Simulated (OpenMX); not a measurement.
# PbHNO$_{4}$: 7 runs along one coordinate

System: PbHNO$_{4}$ (7 atoms in the cell).
Method: Kohn-Sham DFT of a periodic cell, LDA, OpenMX 2013 LDA set, no spin polarisation (OpenMX 3.8.5).

The 7 runs differ only in the geometry, by an even scaling of the cell at fixed fractional positions. The structure was built on a prototype by a generator; it need not be a known phase.

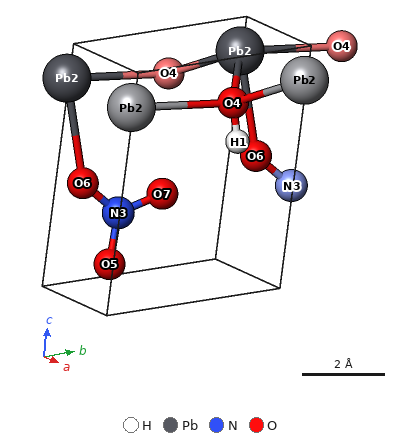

Figure 1. The structure of run 4 (ball-and-stick view of the cell of the calculation, seen slightly off an axis; neighbours outside the cell are drawn fainter; atoms are numbered from 1 in the order of the input).

## Input of run 4
```
System.CurrrentDirectory             ./
System.Name                          HPbNO4
DATA.PATH                            ./DFT_DATA13
level.of.stdout                      1
level.of.fileout                     0
Species.Number                       4
<Definition.of.Atomic.Species
  H   H6.0-s2p1              H_CA13
  Pb  Pb8.0-s3p2d2f1         Pb_CA13
  N   N6.0-s2p2d1            N_CA13
  O   O6.0-s2p2d1            O_CA13
Definition.of.Atomic.Species>

Atoms.Number                         7
Atoms.SpeciesAndCoordinates.Unit     FRAC
<Atoms.SpeciesAndCoordinates
    1  H     0.8914500000    0.6820200000    0.6279600000   0.500  0.500
    2  Pb    0.1442600000    0.9287200000    0.8835200000   7.000  7.000
    3  N     0.2567000000    0.2886100000    0.3017100000   2.500  2.500
    4  O     0.8310800000    0.6505600000    0.7840500000   3.000  3.000
    5  O     0.3869400000    0.2238000000    0.1129500000   3.000  3.000
    6  O     0.3110400000    0.0357600000    0.4585600000   3.000  3.000
    7  O     0.0772600000    0.6063300000    0.3227500000   3.000  3.000
Atoms.SpeciesAndCoordinates>

Atoms.UnitVectors.Unit               Ang
<Atoms.UnitVectors
     4.1992300000    0.1111700000    0.1681700000
     1.9160000000    3.8913200000    0.1256800000
     1.7608500000    1.2525900000    6.3726600000
Atoms.UnitVectors>

scf.XcType                           LDA
scf.SpinPolarization                 off
scf.ElectronicTemperature            580.226
scf.energycutoff                     500.0
scf.maxIter                          100
scf.EigenvalueSolver                 band
scf.Kgrid                            7 7 5
scf.Mixing.Type                      rmm-diisk
scf.Init.Mixing.Weight               0.05
scf.Min.Mixing.Weight                0.001
scf.Max.Mixing.Weight                0.3
scf.Mixing.History                   25
scf.Mixing.StartPulay                8
scf.criterion                        1.0e-8
scf.stress.tensor                    on
MD.Type                              nomd
Band.dispersion                      on
Band.Nkpath                          7
<Band.kpath
    7   0.000000  0.000000  0.500000    0.000000  0.000000  0.000000  X G
   12   0.000000  0.000000  0.000000    0.500000  0.000000  0.000000  G Y
   13   0.500000  0.000000  0.500000    0.000000  0.000000  0.000000  L G
   12   0.000000  0.000000  0.000000    0.000000  0.500000  0.000000  G Z
   12   0.000000  0.500000  0.500000    0.000000  0.000000  0.000000  N G
   13   0.000000  0.000000  0.000000    0.500000  0.500000  0.000000  G M
   12   0.500000  0.500000  0.500000    0.000000  0.000000  0.000000  R G
Band.kpath>
```

Command:
```bash
openmx HPbNO4.dat -nt 1 > HPbNO4.std
```

Lattice vectors (Å) and fractional positions of run 4:
```
   4.199230    0.111170    0.168170
   1.916000    3.891320    0.125680
   1.760850    1.252590    6.372660
H   0.891450  0.682020  0.627960
Pb  0.144260  0.928720  0.883520
N   0.256700  0.288610  0.301710
O   0.831080  0.650560  0.784050
O   0.386940  0.223800  0.112950
O   0.311040  0.035760  0.458560
O   0.077260  0.606330  0.322750
```

Run 3 has the same physical settings and fractional positions; its lattice vectors (Å) are:
```
   4.171046    0.110424    0.167041
   1.903141    3.865203    0.124836
   1.749032    1.244183    6.329889
```

## Results, with one run withheld

| run | volume per atom (Å³) | free energy per atom, from the lowest run given (meV) | gap on the mesh (eV) |
| --- | --- | --- | --- |
| 1 | 13.615 | 2.68 | 2.82 |
| 2 | 13.905 | 0.00 | 2.81 |
| 3 | 14.195 | ? | ? |
| 4 | 14.484 | 6.38 | 2.79 |
| 5 | 14.774 | 14.65 | 2.77 |
| 6 | 15.064 | 25.85 | 2.75 |
| 7 | 15.353 | 39.68 | 2.73 |

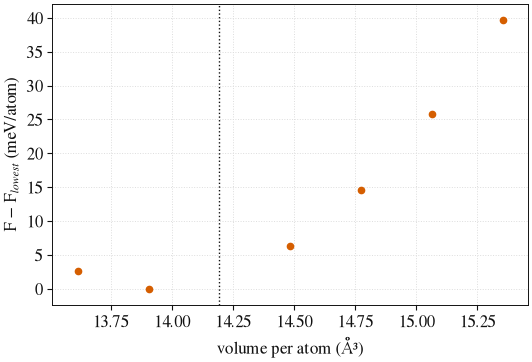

Figure 2. Free energy per atom of the runs given; the dotted line marks run 3.

What should run 3 give?

A cubic polynomial in V^(−2/3) (the Birch–Murnaghan form), fitted to the 6 runs given, misses them by at most 0.01 meV per atom. With x = V^(−2/3) − 0.16809 Å⁻², it reads F = 7.002 − 3122.9 x + 3.4595e+05 x² + 1.2614e+05 x³ (meV per atom). At run 3 it gives 1.38 meV per atom, and the run itself gives 1.37. The fit has its minimum at 13.947 Å³ per atom, where V d²F/dV² gives 106 GPa. Cell shape and fractional positions are held, so this is the stiffness under even scaling; the relaxed bulk modulus wasn't computed and can be far lower in a crystal of layers, chains or molecules like this one. The gap on the mesh goes, without turning, from 2.82 eV in run 1 to 2.73 eV in run 7; run 3 has 2.80 eV. These are gaps of this functional on this mesh, which can miss the band edges; they aren't the measured gap.

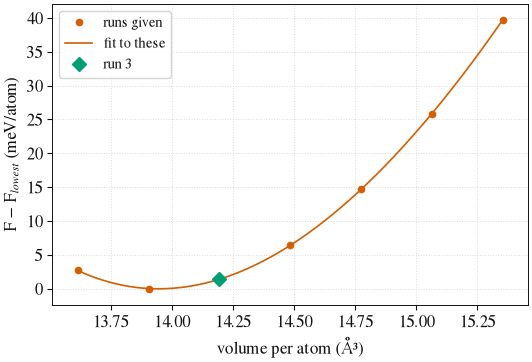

Figure 3. The fit and the withheld run.

## Some lines of the output (run 3)
```
[...]
  Cell_Volume =    670.530533724998 (Bohr^3)
        Total energy (Hartree) at MD = 1
   kloop=0
   kloop=1
   kloop=122
```

Notes: Points of doubt noted for this run: few d functions beyond semicore. Spin–orbit coupling is left out, which matters for Pb. With a small basis of atomic orbitals these values can differ much from converged plane-wave results.

Wall-clock times with 7 atoms in the input: LDA single point (6 runs), 4.2 to 4.9 min each; LDA band structure, 5.3 min. They ran on one thread of Intel Xeon 6975P-C (Granite Rapids). Each time covers all that its run computed. The hosts were shared with other jobs, which can slow a run.
